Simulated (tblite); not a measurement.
**Relaxed scan, with input and output: C5H14N2Si**

The run: relaxed scan of C5H14N2Si, SMILES CC[C@H]1CN(C)[SiH2]N1. Method and program: GFN2-xTB relaxed scan under a harmonic restraint, gas phase (tblite 0.8.0).

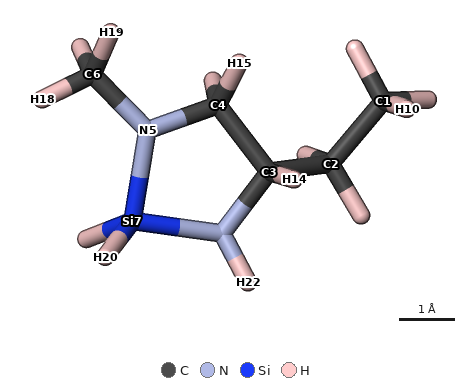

Figure 1. The input geometry (stick view, seen at a tilt; atoms are numbered from 1 in the order of the input). Bond lengths as drawn: C–C 1.52 to 1.53 Å, C–H 1.09 to 1.10 Å, C–N 1.43 to 1.45 Å, H–N 1.01 Å, H–Si 1.47 Å and N–Si 1.72 Å.

The input
```
{"job": {"xc": "GFN2-xTB", "basis": "xTB", "coordinate": [["t", [21, 6, 2, 7], 0.3333333333333333], ["t", [6, 2, 21, 7], 0.3333333333333333], ["t", [2, 21, 6, 7], 0.3333333333333333]], "kind": "drive"}, "charge": 0, "multiplicity": 1}
C      2.916260     0.003760     0.236556
C      1.896937    -0.281695    -0.859111
C      0.530095    -0.690110    -0.305229
C     -0.147842     0.425957     0.494168
N     -1.572213     0.203472     0.421375
C     -2.374893     1.145499     1.143112
Si    -2.018433    -0.624055    -1.016412
N     -0.384473    -0.995388    -1.388212
H      2.606505     0.851459     0.842074
H      3.026861    -0.861010     0.887479
H      3.886020     0.230514    -0.200599
H      2.266386    -1.091693    -1.493455
H      1.767604     0.599586    -1.490463
H      0.662959    -1.566258     0.350675
H      0.174045     0.411580     1.541669
H      0.118577     1.406419     0.069526
H     -2.236884     2.173479     0.780329
H     -3.422664     0.877647     1.030845
H     -2.116995     1.126149     2.207216
H     -2.933514    -1.703364    -0.626387
H     -2.554492     0.151327    -2.142177
H     -0.100255    -1.773887    -1.957469
```

The first line tells a small driver script what to run in tblite; the rest is the geometry in Å.

Machine: 1 CPU thread, shared host.

Launched with:
```bash
OMP_NUM_THREADS=1 python <driver script> task.json out
```

What the program printed
```
point  coordinate     E/eV
  0     14.800     -693.19047
  1     10.100     -693.18204
  2      5.100     -693.17252
  3      0.300     -693.16209
  4     -4.700     -693.16125
  5     -9.600     -693.15543
  6    -14.300     -693.14820
  7    -19.200     -693.13844
```

Summary

```json
{"quantity": "outcome", "value": "converged"}
{"quantity": "wall time", "value": "1.7 s"}
{"quantity": "peak memory", "value": "0.19 GiB"}
```

Hardware used: one thread of Arm Neoverse N1. The machine was shared with other jobs.
